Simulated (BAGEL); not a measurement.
# CH5FOSi (SMILES C[SiH](O)F) at B3LYP/6-31G(d) (density fitting with qzvpp-jkfit, spherical functions)

Aim: the energy change on altering one bond length of CH5FOSi at B3LYP/6-31G* (density fitting with qzvpp-jkfit, spherical functions), from 2 runs. 

The calculation is run with BAGEL 1.2.2.

36 further runs of the same task are left out: 3 that didn't finish, 33 set aside as unsound or not needed.

### 1 Starting point

CH5FOSi has 9 atoms, charge 0, and is taken as a singlet. As SMILES, `C[SiH](O)F`. The coordinates come from a PBE0-D4/def2-TZVP relaxation. This is one conformer, not always the lowest.

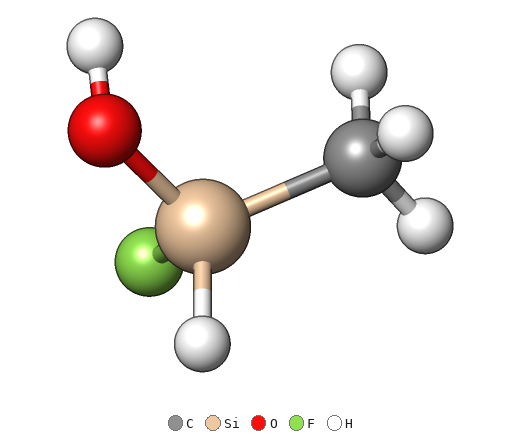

Viewed from a chosen angle; carbon grey, silicon light orange, oxygen red, fluorine green, hydrogen white.

### 2 The energy at B3LYP/6-31G(d) (density fitting with qzvpp-jkfit, spherical functions)

The input, calc.json:

```json
{ "bagel": [

{
  "title": "molecule",
  "basis": "6-31gs.json",
  "df_basis": "qzvpp-jkfit",
  "angstrom": true,
  "geometry": [
    { "atom": "C", "xyz": [      -1.059200,       0.382700,       0.202100 ] },
    { "atom": "Si", "xyz": [       0.598700,      -0.059400,      -0.491700 ] },
    { "atom": "O", "xyz": [       1.699800,      -0.426000,       0.658800 ] },
    { "atom": "F", "xyz": [       0.386100,      -1.319200,      -1.457200 ] },
    { "atom": "H", "xyz": [      -1.759300,       0.624200,      -0.601500 ] },
    { "atom": "H", "xyz": [      -0.982100,       1.251700,       0.860100 ] },
    { "atom": "H", "xyz": [      -1.484000,      -0.445000,       0.776700 ] },
    { "atom": "H", "xyz": [       1.214000,       1.018000,      -1.292600 ] },
    { "atom": "H", "xyz": [       1.474600,      -1.073100,       1.328200 ] }
  ]
},

{ "title": "ks", "xc_func": "b3lyp" },

{ "title": "print", "file": "orbitals.molden", "orbitals": true }

]}
```

The basis set 6-31G* is read from a file made from the Basis Set Exchange's data (not shown).

Run with:

```
$ BAGEL_NUM_THREADS=1 BAGEL calc.json > calc.out
```

The log of the run:

```text
* using 1 threads per process

  ===============================================================
  ===============================================================

  *** Geometry ***

  { "atom" : "C", "xyz" : [     -2.001598,      0.723198,      0.381914 ] },
  { "atom" : "Si", "xyz" : [      1.131379,     -0.112250,     -0.929178 ] },
  { "atom" : "O", "xyz" : [      3.212156,     -0.805023,      1.244952 ] },
  { "atom" : "F", "xyz" : [      0.729623,     -2.492927,     -2.753709 ] },
  { "atom" : "H", "xyz" : [     -3.324595,      1.179567,     -1.136670 ] },
  { "atom" : "H", "xyz" : [     -1.855900,      2.365370,      1.625353 ] },
  { "atom" : "H", "xyz" : [     -2.804354,     -0.840928,      1.467750 ] },
  { "atom" : "H", "xyz" : [      2.294128,      1.923741,     -2.442660 ] },
  { "atom" : "H", "xyz" : [      2.786590,     -2.027865,      2.509934 ] },

  Number of auxiliary basis functions:      447

  Since a DF basis is specified, we compute 2- and 3-index integrals:
    o Being stored without compression. Storage requirement is 0.018 GB

  Number of basis functions:       70
  Number of electrons      :       42

    * METHOD: MOLECULE                             0.19

  *** Kohn-Sham DFT ***

    * Removing 16262 points whose weight is below 1.00e-10
    * Grid points: 117892

  === Nuclear Repulsion ===
   183.3301962039

       - DIIS with orbital gradients will be used.

  === KS iteration (b3lyp / 6-31gs.json) ===
      0       -469.98605740          0.13641138           0.31
      1       -407.48153110          0.17675840           0.29
      2       -423.44858035          0.18051528           0.29
      3       -491.37202313          0.11084861           0.29
      4       -503.47126514          0.06505951           0.30
      5       -505.22682821          0.03902342           0.29
      6       -505.71347245          0.01345763           0.28
      7       -505.75208382          0.00897199           0.29
      8       -505.77706510          0.00344699           0.29
      9       -505.78112498          0.00111954           0.29
     10       -505.78161887          0.00018198           0.29
     11       -505.78163013          0.00004695           0.29
     12       -505.78163074          0.00001797           0.29
     13       -505.78163084          0.00000882           0.29
     14       -505.78163087          0.00000056           0.29
     15       -505.78163087          0.00000013           0.29
     16       -505.78163087          0.00000007           0.30
     17       -505.78163087          0.00000002           0.30
     18       -505.78163087          0.00000000           0.29
    * SCF iteration converged.

    * Permanent dipole moment:
           (    0.544558,    -0.048260,    -0.683237) a.u.

    * METHOD: KS                                   6.13

    * METHOD: PRINT                                0.01

  ===============================================================
```

Run time: 6.6 s. Hardware: 1 thread of Arm Neoverse V1, shared host; peak memory 0.4 GiB.

### 3 The distorted shape, same level

The input, input.json:

```json
{ "bagel" : [

{
  "title" : "molecule",
  "basis" : "6-31gs.json",
  "df_basis" : "qzvpp-jkfit",
  "angstrom" : "true",
  "geometry" : [
    { "atom" : "C", "xyz" : [      -1.389528,       0.492679,      -0.143048 ] },
    { "atom" : "Si", "xyz" : [       0.268372,       0.050579,      -0.836848 ] },
    { "atom" : "O", "xyz" : [       1.699800,      -0.426000,       0.658800 ] },
    { "atom" : "F", "xyz" : [       0.055772,      -1.209221,      -1.802348 ] },
    { "atom" : "H", "xyz" : [      -2.089628,       0.734179,      -0.946648 ] },
    { "atom" : "H", "xyz" : [      -1.312428,       1.361679,       0.514952 ] },
    { "atom" : "H", "xyz" : [      -1.814328,      -0.335021,       0.431552 ] },
    { "atom" : "H", "xyz" : [       0.883672,       1.127979,      -1.637748 ] },
    { "atom" : "H", "xyz" : [       1.474600,      -1.073100,       1.328200 ] }
  ]
},

{ "title" : "ks", "xc_func" : "b3lyp" },

{ "title" : "print", "file" : "orbitals.molden", "orbitals" : "true" }

]}
```

The basis set 6-31G* is read from a file made from the Basis Set Exchange's data (not shown).

Run with:

```
$ BAGEL_NUM_THREADS=1 BAGEL input.json > input.out
```

The log of the run:

```text
* using 1 threads per process

  ===============================================================
  ===============================================================

  *** Geometry ***

  { "atom" : "C", "xyz" : [     -2.625827,      0.931028,     -0.270322 ] },
  { "atom" : "Si", "xyz" : [      0.507150,      0.095580,     -1.581414 ] },
  { "atom" : "O", "xyz" : [      3.212156,     -0.805023,      1.244952 ] },
  { "atom" : "F", "xyz" : [      0.105394,     -2.285097,     -3.405944 ] },
  { "atom" : "H", "xyz" : [     -3.948825,      1.387397,     -1.788905 ] },
  { "atom" : "H", "xyz" : [     -2.480129,      2.573200,      0.973118 ] },
  { "atom" : "H", "xyz" : [     -3.428583,     -0.633098,      0.815515 ] },
  { "atom" : "H", "xyz" : [      1.669898,      2.131571,     -3.094895 ] },
  { "atom" : "H", "xyz" : [      2.786590,     -2.027865,      2.509934 ] },

  Number of auxiliary basis functions:      447

  Since a DF basis is specified, we compute 2- and 3-index integrals:
    o Being stored without compression. Storage requirement is 0.018 GB

  Number of basis functions:       70
  Number of electrons      :       42

    * METHOD: MOLECULE                             0.19

  *** Kohn-Sham DFT ***

    * Removing 15499 points whose weight is below 1.00e-10
    * Grid points: 118655

  === Nuclear Repulsion ===
   170.3619396112

       - DIIS with orbital gradients will be used.

  === KS iteration (b3lyp / 6-31gs.json) ===
      0       -471.30336017          0.14525427           0.31
      1       -422.72212288          0.18579648           0.30
      2       -460.03105636          0.17674428           0.30
      3       -492.30189348          0.09285379           0.29
      4       -488.51095246          0.11778536           0.30
      5       -504.11891280          0.06516594           0.31
      6       -505.57797013          0.01943488           0.30
      7       -505.58472815          0.01839228           0.29
      8       -505.70206418          0.00572232           0.29
      9       -505.70973514          0.00500182           0.29
     10       -505.71916749          0.00064065           0.29
     11       -505.71931344          0.00020086           0.29
     12       -505.71933025          0.00001501           0.29
     13       -505.71933034          0.00000529           0.29
     14       -505.71933035          0.00000111           0.29
     15       -505.71933035          0.00000074           0.30
     16       -505.71933035          0.00000009           0.30
     17       -505.71933035          0.00000003           0.30
     18       -505.71933035          0.00000001           0.29
     19       -505.71933035          0.00000000           0.29
    * SCF iteration converged.

    * Permanent dipole moment:
           (    1.065029,    -0.296610,    -0.159809) a.u.

    * METHOD: KS                                   6.51

    * METHOD: PRINT                                0.01

  ===============================================================
```

Run time: 6.9 s. Hardware: 1 thread of Arm Neoverse V1, shared host; peak memory 0.41 GiB.

### 4 Results

At B3LYP/6-31G* (density fitting with qzvpp-jkfit, spherical functions):

```
                                                          quantity          value
                                         first shape: total energy  -505.78163 Eh
                                        first shape: dipole moment         2.22 D
                                          first shape: HOMO energy       -8.41 eV
                                          first shape: LUMO energy        1.22 eV
                                        first shape: HOMO–LUMO gap        9.63 eV
                                     distorted shape: total energy  -505.71933 Eh
                                    distorted shape: dipole moment         2.84 D
                                      distorted shape: HOMO energy       -7.15 eV
                                      distorted shape: LUMO energy       -0.22 eV
                                    distorted shape: HOMO–LUMO gap        6.94 eV
energy change with the Si2–O3 bond stretched from 1.634 to 2.124 Å       1.695 eV
```

In words: With the Si2–O3 bond stretched from 1.634 to 2.124 Å the energy rises by 1.70 eV (39 kcal/mol). The first shape isn't relaxed at this level, so the change isn't measured from a minimum.
